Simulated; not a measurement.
# A defect in a wire: (4,0) C nanotube, Cl placed on top of one C

Wanted: the relaxed defect and the transmission past it, beside the channels of the perfect wire.

Calculated with an electronic-structure code; DFT PBE, plane waves, PAW; relaxation of a wire's period, in the first sound run; inputs show where later runs differ.

## Step 1: Starting point

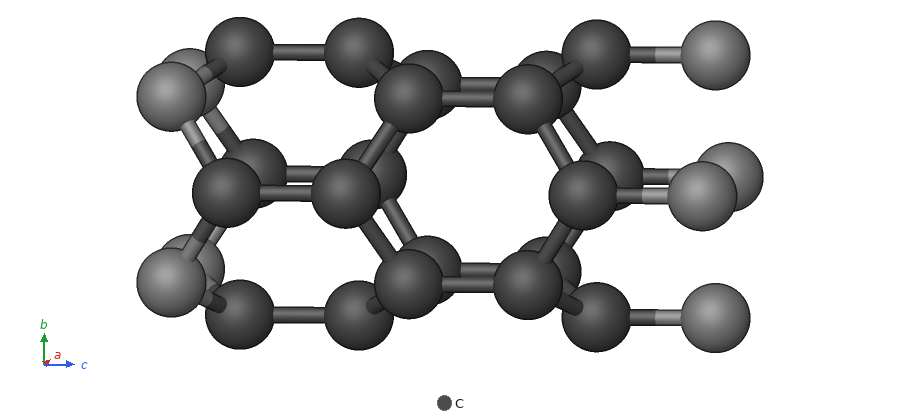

The starting structure, seen from the side, with the c axis across the page (carbon dark grey). Some periodic images of atoms are drawn too.

The cell holds 16 atoms: 16 C. Cell: a = 9.932 Å, b = 9.932 Å, c = 4.260 Å, α = 90.0°, β = 90.0°, γ = 90.0°. Vacuum lies along a and b. The structure's axis is c.

## Step 2: Relaxation of atoms and period

Band widths follow the bond lengths, so the wire is relaxed first. The atoms and the third cell vector are free; the box across stays fixed as vacuum. A Fermi-Dirac smearing is set since the result may be a metal. The pressure printed is a third of the stress's trace over the whole box, vacuum included; only the stress along the axis is relaxed.

Contents of input.yaml:

```yaml
crystal:
  lattice:
    - [9.932, 0.0, 0.0]
    - [0.0, 9.932, 0.0]
    - [0.0, 0.0, 4.26]
  atoms:
    - { symbol: C, position: [0.342327829, 0.499977252, 0.0] }
    - { symbol: C, position: [0.499977252, 0.657626674, 0.0] }
    - { symbol: C, position: [0.499977252, 0.342327829, 0.0] }
    - { symbol: C, position: [0.657626674, 0.499977252, 0.0] }
    - { symbol: C, position: [0.342327829, 0.499977252, 0.333333333] }
    - { symbol: C, position: [0.499977252, 0.657626674, 0.333333333] }
    - { symbol: C, position: [0.499977252, 0.342327829, 0.333333333] }
    - { symbol: C, position: [0.657626674, 0.499977252, 0.333333333] }
    - { symbol: C, position: [0.388502276, 0.611452227, 0.5] }
    - { symbol: C, position: [0.388502276, 0.388502276, 0.5] }
    - { symbol: C, position: [0.611452227, 0.611452227, 0.5] }
    - { symbol: C, position: [0.611452227, 0.388502276, 0.5] }
    - { symbol: C, position: [0.388502276, 0.611452227, 0.833333333] }
    - { symbol: C, position: [0.388502276, 0.388502276, 0.833333333] }
    - { symbol: C, position: [0.611452227, 0.611452227, 0.833333333] }
    - { symbol: C, position: [0.611452227, 0.388502276, 0.833333333] }
kpoints:
  mp_grid: { grid: [1, 1, 19] }
scf:
  occupations: { method: fermi_dirac, width: 0.05 }
hamiltonian:
  xc: pbe
relax:
  cell: { fix: [a, b, alpha, beta, gamma] }
  max_steps: 60
```

On the command line:

```console
dft run input.yaml --threads 4 --pin off --max-ram 16384MiB --backend cpu --events-out ev --progress --plain --runs-dir out
```

Numbers of over 12 decimals in the logs are rounded to 6 here.

Output:

```text
Engine: dft, aarch64-unknown-linux-gnu
Pseudopotentials: kind: paw
Pseudopotential: C, paw, valence charge 4, recommended cutoff 420 eV (normal), C.paw
Functional definition: PBE
  parameter kappa = 0.804
  parameter beta = 0.066725
  exchange = pbe_x(kappa = kappa, mu = beta*pi^2/3)
  correlation = pbe_c(beta = beta)
Crystal: 16 atoms, lattice volume = 420.226 Å³
Basis set: ecut = 420 eV, 8195 PW (Γ), exchange–correlation on 144×144×60 points (8 copies of the dense FFT grid, shifted against one another)
Bands: 48, of which v1, the nominal top of the filled ones, is band 32 counted from 1 (31 counted from 0)
Symmetry: 16 space group operations
Space group: P4/mmm (ITA 123), of the structure as read, at distance tolerance 7.5e-5 Å
k-points: 10 of 19
Non-local potential: C, projectors of the file, l = 0: 2, l = 1: 2, l = 2: 1
PAW form: soft (Blöchl's): semilocal exchange-correlation on the pseudo side does not see the compensation charge
PAW one-centre angular grid: C, 110 points (default); XC on 64 Gauss nodes
Initial density: superposition of atomic densities (neutral atoms: chi_scale 0, normalization atom), corrected by the library's trained network
Initial wavefunctions: pseudopotential atomic-orbital guess
Functional: x = pbe(κ = 0.804, μ = 0.219515), c = pbe(β = 0.066725)
SCF iter   1: F=—  HF=-4000.759177 eV  |F-HF|=—  |Δ(HF+E_count)|=         —  Δρ=7.08e-3  dr2=1.08e-1  ethr=1.77e-3  ⟨swp⟩=12.1  Hψ=3260  notcnv=0  defer=55
preconditioner: auto → LDOS  [metal: Δε(μ)=0.043 eV  Ē_g=14.052 eV  σ=0.050 eV  W_gap=0.21  n_scr=54 (ndim 8)  ℏωp=14.5 eV  f_vac=0.637  D(μ)=8.24/eV (n_scr^D=42)  β→1.0]
SCF iter   2: F=—  HF=-4000.778898 eV  |F-HF|=—  |Δ(HF+E_count)|=   1.97e-2  Δρ=1.54e-3  dr2=7.97e-3  ethr=1.68e-4  ⟨swp⟩=3.9  Hψ=994  notcnv=0  defer=86
SCF iter   3: F=—  HF=-4000.781795 eV  |F-HF|=—  |Δ(HF+E_count)|=   2.90e-3  Δρ=4.31e-4  dr2=7.21e-4  ethr=1.25e-5  ⟨swp⟩=2.4  Hψ=808  notcnv=0  defer=86
SCF iter   4: F=—  HF=-4000.782224 eV  |F-HF|=—  |Δ(HF+E_count)|=   4.30e-4  Δρ=1.54e-4  dr2=1.09e-4  ethr=1.13e-6  ⟨swp⟩=2.1  Hψ=761  notcnv=0  defer=86
SCF iter   5: F=—  HF=-4000.782314 eV  |F-HF|=—  |Δ(HF+E_count)|=   8.99e-5  Δρ=4.37e-5  dr2=5.08e-6  ethr=1.71e-7  ⟨swp⟩=2.1  Hψ=729  notcnv=0  defer=86
SCF iter   6: F=—  HF=-4000.782473 eV  |F-HF|=—  |Δ(HF+E_count)|=   1.59e-4  Δρ=9.16e-6  dr2=3.35e-7  ethr=7.94e-9  ⟨swp⟩=2.1  Hψ=784  notcnv=0  defer=86
SCF iter   7: F=-4000.782475 eV  HF=-4000.782474 eV  |F-HF|=1.07e-7  |Δ(HF+E_count)|=   1.02e-6  Δρ=2.31e-6  dr2=2.17e-8  ethr=1.56e-10  ⟨swp⟩=5.0  Hψ=1768  notcnv=0
SCF 1 converged in 7 iterations: F = -4000.782475 eV  dr2 = 2.17e-8
  greatest PAW one-centre occupation: 0.684 electrons in one spin orbital (limit 2), on the C atom at site 15 (counted from 0), in its partial waves of l = 0
relax step   1: F+E_penalty+E_count = -4000.78247460 eV  Δ(F+E_penalty+E_count) = +0.000e0 eV  max|allowed force component| = 2.360e0 eV/Å  Δτ_max = 0.0000 Å  P = +8.733 GPa  Ω = 420.226 Å³  fix = [a, b, alpha, beta, gamma]  reactions: a +11.211, b +11.211 GPa  (7 SCF iters, dr2 threshold 1.00e-7 eV, accepted)
Crystal: 16 atoms, lattice volume = 419.466 Å³
Basis set: ecut = 420 eV, 8187 PW (Γ), exchange–correlation on 144×144×60 points (8 copies of the dense FFT grid, shifted against one another)
Initial density: handed on by an earlier stage of this run
Initial wavefunctions: those handed on with the density
iter 1 solved again at ethr=1.33e-3 eV; its pass at ethr=3.10e-3 eV (dr2=8.49e-1 eV) is discarded
SCF iter   1: F=—  HF=-4002.717880 eV  |F-HF|=—  |Δ(HF+E_count)|=         —  Δρ=1.41e-2  dr2=7.98e-1  ethr=1.33e-3  ⟨swp⟩=2.8  Hψ=2095  notcnv=0
preconditioner: auto → LDOS  [insulator: Δε(μ)=0.211 eV  Ē_g=13.456 eV  σ=0.050 eV  W_gap=0.60  n_scr=54 (ndim 8)  ℏωp=14.5 eV  f_vac=0.624  D(μ)=5.19/eV (n_scr^D=22)  ε∞_Penn≈2.2  β→1.0]
SCF iter   2: F=—  HF=-4002.560762 eV  |F-HF|=—  |Δ(HF+E_count)|=   1.57e-1  Δρ=7.41e-3  dr2=3.24e-1  ethr=1.25e-3  ⟨swp⟩=3.8  Hψ=1268  notcnv=0  defer=8
SCF iter   3: F=—  HF=-4002.484123 eV  |F-HF|=—  |Δ(HF+E_count)|=   7.66e-2  Δρ=1.12e-3  dr2=3.85e-3  ethr=5.06e-4  ⟨swp⟩=3.2  Hψ=852  notcnv=0  defer=53
SCF iter   4: F=—  HF=-4002.485169 eV  |F-HF|=—  |Δ(HF+E_count)|=   1.05e-3  Δρ=2.47e-4  dr2=2.31e-4  ethr=6.01e-6  ⟨swp⟩=2.0  Hψ=810  notcnv=0  defer=71
SCF iter   5: F=—  HF=-4002.485422 eV  |F-HF|=—  |Δ(HF+E_count)|=   2.53e-4  Δρ=7.26e-5  dr2=3.33e-5  ethr=3.62e-7  ⟨swp⟩=2.0  Hψ=806  notcnv=0  defer=71
SCF iter   6: F=—  HF=-4002.485423 eV  |F-HF|=—  |Δ(HF+E_count)|=   5.54e-7  Δρ=1.49e-5  dr2=1.77e-6  ethr=5.20e-8  ⟨swp⟩=2.0  Hψ=697  notcnv=0  defer=71
SCF iter   7: F=-4002.485423 eV  HF=-4002.485423 eV  |F-HF|=1.80e-7  |Δ(HF+E_count)|=   4.11e-7  Δρ=4.55e-6  dr2=6.84e-8  ethr=2.50e-9  ⟨swp⟩=5.0  Hψ=1602  notcnv=0
SCF 2 converged in 7 iterations: F = -4002.485423 eV  dr2 = 6.84e-8
  greatest PAW one-centre occupation: 0.672 electrons in one spin orbital (limit 2), on the C atom at site 12 (counted from 0), in its partial waves of l = 0
relax step   2: F+E_penalty+E_count = -4002.48542312 eV  Δ(F+E_penalty+E_count) = -1.703e0 eV  max|allowed force component| = 1.492e0 eV/Å  Δτ_max = 0.0628 Å  P = +3.198 GPa  Ω = 419.466 Å³  energy of the carried Pulay correction = +8.605e-4 eV  fix = [a, b, alpha, beta, gamma]  reactions: a +5.514, b +5.514 GPa  (7 SCF iters, dr2 threshold 1.60e-6 eV, accepted)
Crystal: 16 atoms, lattice volume = 412.635 Å³
Basis set: ecut = 420 eV, 8033 PW (Γ), exchange–correlation on 144×144×60 points (8 copies of the dense FFT grid, shifted against one another)
iter 1 solved again at ethr=1.35e-3 eV; its pass at ethr=3.10e-3 eV (dr2=8.62e-1 eV) is discarded
SCF iter   1: F=—  HF=-4003.385720 eV  |F-HF|=—  |Δ(HF+E_count)|=         —  Δρ=1.59e-2  dr2=8.43e-1  ethr=1.35e-3  ⟨swp⟩=3.1  Hψ=2370  notcnv=0  defer=3
preconditioner: auto → LDOS  [metal: Δε(μ)=0.004 eV  Ē_g=13.318 eV  σ=0.050 eV  W_gap=0.02  n_scr=54 (ndim 8)  ℏωp=14.6 eV  f_vac=0.609  D(μ)=3.23/eV (n_scr^D=8)  β→1.0]
SCF iter   2: F=—  HF=-4003.270183 eV  |F-HF|=—  |Δ(HF+E_count)|=   1.16e-1  Δρ=8.19e-3  dr2=5.29e-1  ethr=1.32e-3  ⟨swp⟩=4.0  Hψ=1213  notcnv=0  defer=3
SCF iter   3: F=—  HF=-4003.111487 eV  |F-HF|=—  |Δ(HF+E_count)|=   1.59e-1  Δρ=9.88e-4  dr2=2.15e-3  ethr=8.26e-4  ⟨swp⟩=3.1  Hψ=861  notcnv=0  defer=29
SCF iter   4: F=—  HF=-4003.111056 eV  |F-HF|=—  |Δ(HF+E_count)|=   4.30e-4  Δρ=1.77e-4  dr2=6.83e-5  ethr=3.35e-6  ⟨swp⟩=2.3  Hψ=847  notcnv=0  defer=79
SCF iter   5: F=—  HF=-4003.111204 eV  |F-HF|=—  |Δ(HF+E_count)|=   1.48e-4  Δρ=3.66e-5  dr2=4.03e-6  ethr=1.07e-7  ⟨swp⟩=2.0  Hψ=706  notcnv=0  defer=79
SCF iter   6: F=-4003.111208 eV  HF=-4003.111208 eV  |F-HF|=9.84e-8  |Δ(HF+E_count)|=   3.54e-6  Δρ=1.06e-5  dr2=5.29e-7  ethr=2.50e-9  ⟨swp⟩=5.0  Hψ=1732  notcnv=0
SCF 3 converged in 6 iterations: F = -4003.111208 eV  dr2 = 5.29e-7
  greatest PAW one-centre occupation: 0.666 electrons in one spin orbital (limit 2), on the C atom at site 7 (counted from 0), in its partial waves of l = 0
relax step   3: F+E_penalty+E_count = -4003.11120756 eV  Δ(F+E_penalty+E_count) = -6.258e-1 eV  max|allowed force component| = 2.345e-1 eV/Å  Δτ_max = 0.0666 Å  P = +0.389 GPa  Ω = 412.635 Å³  energy of the carried Pulay correction = +8.665e-3 eV  fix = [a, b, alpha, beta, gamma]  reactions: a -0.403, b -0.403 GPa  (6 SCF iters, dr2 threshold 1.60e-6 eV, accepted)
[...]
relax step   4: F+E_penalty+E_count = -4003.13962144 eV  Δ(F+E_penalty+E_count) = -2.841e-2 eV  max|allowed force component| = 9.463e-2 eV/Å  Δτ_max = 0.0088 Å  P = -0.052 GPa  Ω = 415.832 Å³  energy of the carried Pulay correction = +4.997e-3 eV  fix = [a, b, alpha, beta, gamma]  reactions: a -0.029, b -0.029 GPa  (5 SCF iters, dr2 threshold 1.60e-6 eV, accepted)
[...]
relax step   5: F+E_penalty+E_count = -4003.14013822 eV  Δ(F+E_penalty+E_count) = -5.168e-4 eV  max|allowed force component| = 1.879e-2 eV/Å  Δτ_max = 0.0008 Å  P = -0.051 GPa  Ω = 415.953 Å³  energy of the carried Pulay correction = +4.858e-3 eV  fix = [a, b, alpha, beta, gamma]  reactions: a -0.039, b -0.039 GPa  (3 SCF iters, dr2 threshold 5.60e-7 eV, accepted)
[...]
relax step   6: F+E_penalty+E_count = -4003.14030284 eV  Δ(F+E_penalty+E_count) = -1.646e-4 eV  max|allowed force component| = 8.784e-3 eV/Å  Δτ_max = 0.0003 Å  P = +0.015 GPa  Ω = 415.825 Å³  energy of the carried Pulay correction = +5.005e-3 eV  fix = [a, b, alpha, beta, gamma]  reactions: a -0.016, b -0.016 GPa  (4 SCF iters, dr2 threshold 2.21e-8 eV, accepted)
[...]
relax step   7: F+E_penalty+E_count = -4003.14021502 eV  Δ(F+E_penalty+E_count) = +8.782e-5 eV  max|allowed force component| = 5.737e-4 eV/Å  Δτ_max = 0.0000 Å  P = -0.018 GPa  Ω = 415.919 Å³  energy of the carried Pulay correction = +4.897e-3 eV  fix = [a, b, alpha, beta, gamma]  reactions: a -0.021, b -0.021 GPa  (4 SCF iters, dr2 threshold 1.43e-8 eV, accepted)
Initial wavefunctions: pseudopotential atomic-orbital guess (no wavefunctions were taken with the density)
iter 1 solved again at ethr=6.71e-8 eV; its pass at ethr=3.10e-3 eV (dr2=4.29e-5 eV) is discarded
SCF iter   1: F=—  HF=-4003.135550 eV  |F-HF|=—  |Δ(HF+E_count)|=         —  Δρ=4.03e-5  dr2=8.51e-7  ethr=6.71e-8  ⟨swp⟩=8.7  Hψ=5483  notcnv=0  defer=4
preconditioner: auto → LDOS  [metal: Δε(μ)=0.048 eV  Ē_g=13.360 eV  σ=0.050 eV  W_gap=0.24  n_scr=54 (ndim 8)  ℏωp=14.6 eV  f_vac=0.614  D(μ)=3.06/eV (n_scr^D=8)  β→1.0]
SCF iter   2: F=—  HF=-4003.135671 eV  |F-HF|=—  |Δ(HF+E_count)|=   1.20e-4  Δρ=3.02e-6  dr2=1.76e-8  ethr=1.33e-9  ⟨swp⟩=2.2  Hψ=858  notcnv=0  defer=3
SCF iter   3: F=—  HF=-4003.135671 eV  |F-HF|=—  |Δ(HF+E_count)|=  1.50e-10  Δρ=5.10e-7  dr2=8.00e-10  ethr=2.74e-11  ⟨swp⟩=3.1  Hψ=986  notcnv=0  defer=3
SCF iter   4: F=-4003.135671 eV  HF=-4003.135671 eV  |F-HF|=1.50e-11  |Δ(HF+E_count)|=  2.05e-11  Δρ=1.02e-7  dr2=2.97e-11  ethr=1.00e-12  ⟨swp⟩=5.0  Hψ=1732  notcnv=0
SCF 8 converged in 4 iterations: F = -4003.135671 eV  dr2 = 2.97e-11
relax step   8: F+E_penalty+E_count = -4003.13567051 eV  Δ(F+E_penalty+E_count) = +4.545e-3 eV  max|allowed force component| = 7.891e-4 eV/Å  Δτ_max = 0.0000 Å  P = -0.024 GPa  Ω = 415.919 Å³  fix = [a, b, alpha, beta, gamma]  reactions: a -0.014, b -0.014 GPa  stress off target by 4.50e-2 GPa on what of the cell is left free  SCF on the basis re-selected at this cell (its energy is not comparable with the rows above)  (4 SCF iters)
basis re-selected at this cell: Δ(F+E_penalty+E_count) = +4.545e-3 eV, ΔP = -0.006 GPa vs the last step (what re-selecting the basis moved, of the pressure what is left beyond the Pulay correction that the steps carried, after the strain that the cell walked since its last selection, with what the two solves' SCF thresholds leave and, on support functions, any second-order correction that the steps lacked; it is no m [...]
SCF converged after 4 iterations
Free energy (F): -4003.135671 eV
Harris-Foulkes:  -4003.135671 eV  (|F-HF|=1.50e-11)
Internal energy: -4003.113420 eV  (E = F + TS)
E sigma→0 (E₀):  -4003.124545 eV
Entropy (-TS):   -0.022251 eV (-1.391 meV/atom)
Fermi energy:    -1.685232 eV
--- Per-component energies (eV) ---
  E_band       = -619.658622
  E_kinetic    = 1442.455251
  E_local      = -12735.138496  (includes V_loc(G=0)·N_el)
  E_nonlocal   = 435.012881
  E_hartree    = 5644.022259
  E_xc         = -762.451308
  E_vxc        = -943.685888  (∫ρ·V_xc dr)
  E_paw        = -1587.503432  (= ΣΔE_a)
  E_vpaw       = -106.347228  (= ΣTr[D̂ρ^β])
  E_aug_tail   = 0.000119  (compensation charges beyond the density's cutoff)
  E_ewald      = 3560.489307
  E_smearing   = -0.022251  (= −TS)
  E_closure    = -0.000000  (closes the sum)
  Σ components = -4003.135671   (vs F -4003.135671, Δ=0.00e0)
--- Forces (eV/Å), atoms counted from 1 ---
  atom   1  C     -0.00019365     0.00000000     0.00078910
  atom   2  C     -0.00000000     0.00019365     0.00078910
  atom   3  C     -0.00000000    -0.00019365     0.00078910
  atom   4  C      0.00019365     0.00000000     0.00078910
  atom   5  C     -0.00019365    -0.00000000    -0.00078910
  atom   6  C     -0.00000000     0.00019365    -0.00078910
  atom   7  C     -0.00000000    -0.00019365    -0.00078910
  atom   8  C      0.00019365     0.00000000    -0.00078910
  atom   9  C      0.00008178    -0.00008178     0.00028133
  atom  10  C      0.00008178     0.00008178     0.00028133
  atom  11  C     -0.00008178    -0.00008178     0.00028133
  atom  12  C     -0.00008178     0.00008178     0.00028133
  atom  13  C      0.00008178    -0.00008178    -0.00028133
  atom  14  C      0.00008178     0.00008178    -0.00028133
  atom  15  C     -0.00008178    -0.00008178    -0.00028133
  atom  16  C     -0.00008178     0.00008178    -0.00028133
  max |Σ_I F_I| component: 2.17e-19 eV/Å
--- Stress (GPa, compression-positive) ---
       -0.014227       0.000000       0.000000
        0.000000      -0.014227       0.000000
        0.000000       0.000000      -0.045013
  P = ⅓ Tr σ = -0.0245 GPa (-0.245 kbar)
--- Relaxed structure (7 steps of the walk, 7 accepted, 1 SCFs on fresh bases) ---
  F+E_penalty+E_count = -4003.13567051 eV   max|allowed force component| = 7.891e-4 eV/Å   (the final SCF, on the basis selected at the relaxed cell)
  cell:  # Å, volume = 415.9193 Å³
    - [9.932, 0.0, 0.0]
    - [0.0, 9.932, 0.0]
    - [0.0, 0.0, 4.216340]
  atoms:
    - { symbol: C, position: [0.330193, 0.499977251625, 0.00206696] }
    - { symbol: C, position: [0.499977251625, 0.669762, 0.00206696] }
    - { symbol: C, position: [0.499977251625, 0.330193, 0.00206696] }
    - { symbol: C, position: [0.669762, 0.499977251625, 0.00206696] }
    - { symbol: C, position: [0.330193, 0.499977251625, 0.331266] }
    - { symbol: C, position: [0.499977251625, 0.669762, 0.331266] }
    - { symbol: C, position: [0.499977251625, 0.330193, 0.331266] }
    - { symbol: C, position: [0.669762, 0.499977251625, 0.331266] }
    - { symbol: C, position: [0.379906, 0.620048, 0.502108] }
    - { symbol: C, position: [0.379906, 0.379906, 0.502108] }
    - { symbol: C, position: [0.620048, 0.620048, 0.502108] }
    - { symbol: C, position: [0.620048, 0.379906, 0.502108] }
    - { symbol: C, position: [0.379906, 0.620048, 0.831226] }
    - { symbol: C, position: [0.379906, 0.379906, 0.831226] }
    - { symbol: C, position: [0.620048, 0.620048, 0.831226] }
    - { symbol: C, position: [0.620048, 0.379906, 0.831226] }
```

Run time: 26 s. Hardware: 4 threads of Arm Neoverse V1, shared host; peak memory 0.88 GiB.

Step by step:

| step | energy less that of the first step (eV) | largest force component (eV/Å) | pressure (GPa) | volume (Å³) |
| --- | --- | --- | --- | --- |
| 1 | 0.0000 | 2.3600 | 8.73 | 420.23 |
| 2 | -1.7029 | 1.4922 | 3.20 | 419.47 |
| 3 | -2.3287 | 0.2345 | 0.39 | 412.63 |
| 4 | -2.3571 | 0.0946 | -0.05 | 415.83 |
| 5 | -2.3577 | 0.0188 | -0.05 | 415.95 |
| 6 | -2.3578 | 0.0088 | 0.01 | 415.82 |
| 7 | -2.3577 | 0.0006 | -0.02 | 415.92 |
| 8* | -2.3532 | 0.0008 | -0.02 | 415.92 |

Relaxation steps marked * repeat the geometry before them on a plane-wave basis chosen anew for their cell, so energy and pressure can jump there.

The run keeps the 16 symmetry operations that it works with, so distortions that break them were not tested.

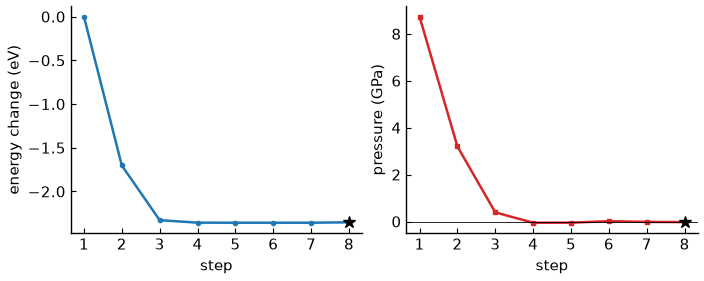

Energy and pressure along the relaxation. Stars mark steps on a basis chosen anew.

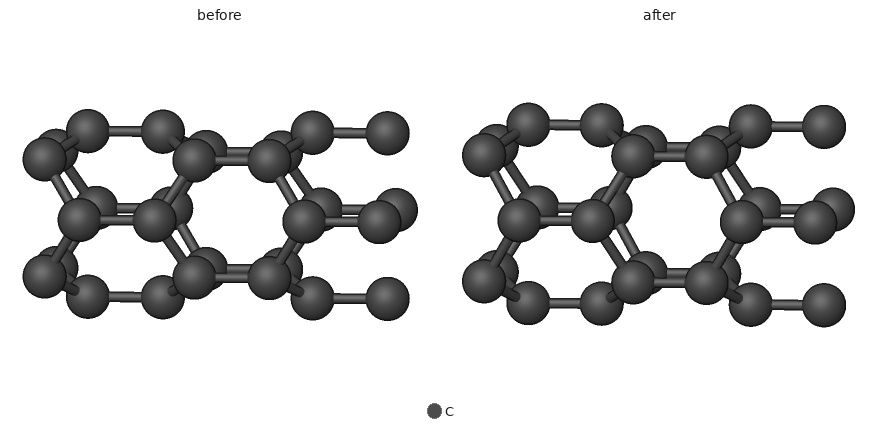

The structure before and after the relaxation, drawn at the same scale.

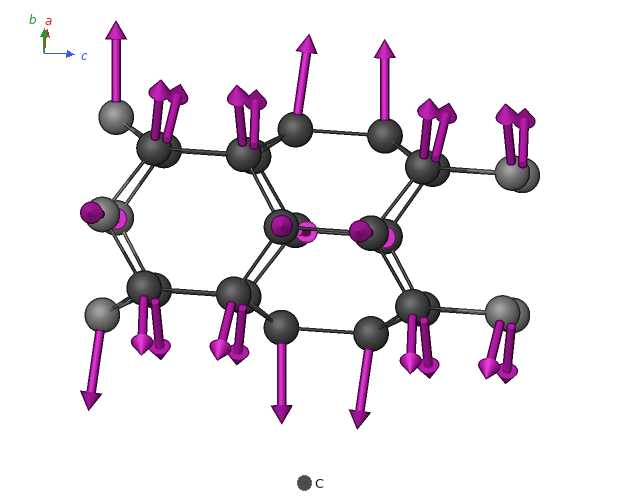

Displacements in the relaxation, exaggerated, measured against the changing cell; the longest in the cell stands for 0.12 Å. Some periodic images of atoms are drawn too.

| cell as run | before | after | change |
| --- | --- | --- | --- |
| c (Å) | 4.260 | 4.216 | -1.0 % |

The atoms that moved most (Å, along periodic axes as changes of fractional coordinates times the final cell, across vacuum about the mean position):

| atom | dx | dy | dz | length |
| --- | --- | --- | --- | --- |
| C11 | 0.085 | 0.085 | 0.009 | 0.121 |
| C15 | 0.085 | 0.085 | -0.009 | 0.121 |
| C9 | -0.085 | 0.085 | 0.009 | 0.121 |
| C12 | 0.085 | -0.085 | 0.009 | 0.121 |
| C13 | -0.085 | 0.085 | -0.009 | 0.121 |
| C16 | 0.085 | -0.085 | -0.009 | 0.121 |
| C10 | -0.085 | -0.085 | 0.009 | 0.121 |
| C14 | -0.085 | -0.085 | -0.009 | 0.121 |

Numbers from this step:

- energy at zero smearing: -4003.1245 eV
- cell length along the wire: 4.216 Å

The cell's length comes to 4.216 Å with spin left out.

(Part 1 of 4 ends here.)

[Logs are printed without paths, hosts, clocks, repeated set-up lines and the standing remarks that a program may print on its own settings, such as how far it seeks lower states.]

[Hosts, paths, dates, database ids (printed as entryN), source tags and the programs' standing remarks are cut or masked in the printed files.]
